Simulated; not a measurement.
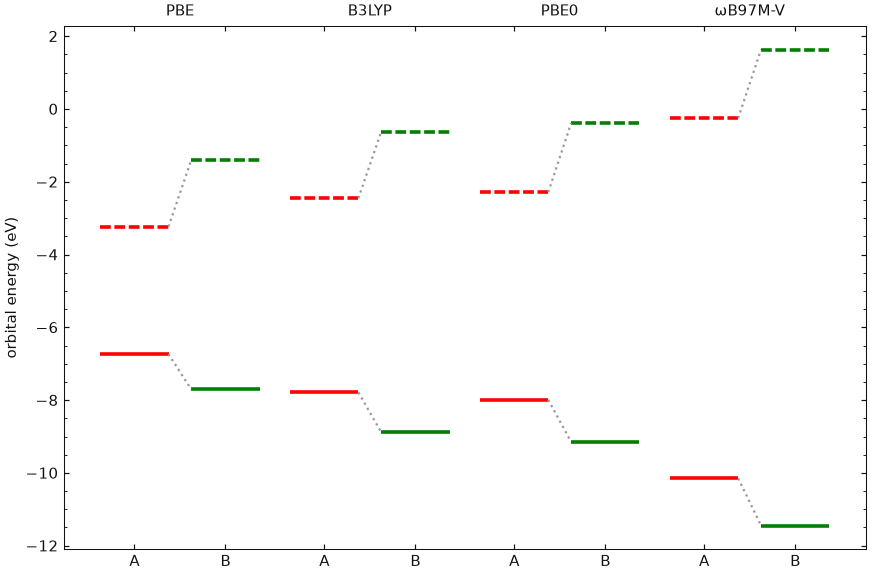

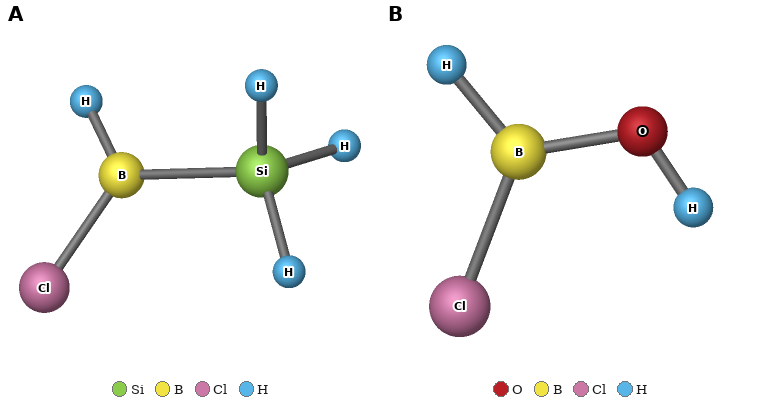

One change: A, BSiH₄Cl (SMILES [SiH3]BCl), becomes B, BH₂OCl (SMILES OBCl). SiH₃ on B is replaced by OH. HOMO (solid) and LUMO (dashed) computed in def2-TZVPP at PBE0-D4/def2-TZVP geometries, both minima by their frequencies, gas phase. Empty levels above zero depend strongly on the basis.

Question: What does the change do to HOMO and LUMO?

Answer: PBE: the HOMO falls by 0.97 eV, the LUMO rises by 1.83 eV, and the separation goes from 3.50 to 6.31 eV. B3LYP: the HOMO falls by 1.09 eV, the LUMO rises by 1.82 eV, and the separation goes from 5.34 to 8.26 eV. PBE0: the HOMO falls by 1.16 eV, the LUMO rises by 1.89 eV, and the separation goes from 5.71 to 8.76 eV. ωB97M-V: the HOMO falls by 1.29 eV, the LUMO rises by 1.88 eV, and the separation goes from 9.90 to 13.08 eV.

Question: Do the functionals agree on the effect?

Answer: They agree on the direction for both levels; the HOMO shift lies between −1.29 and −0.97 eV and the LUMO shift between 1.82 and 1.89 eV, while the separations themselves differ by up to 6.8 eV between functionals.
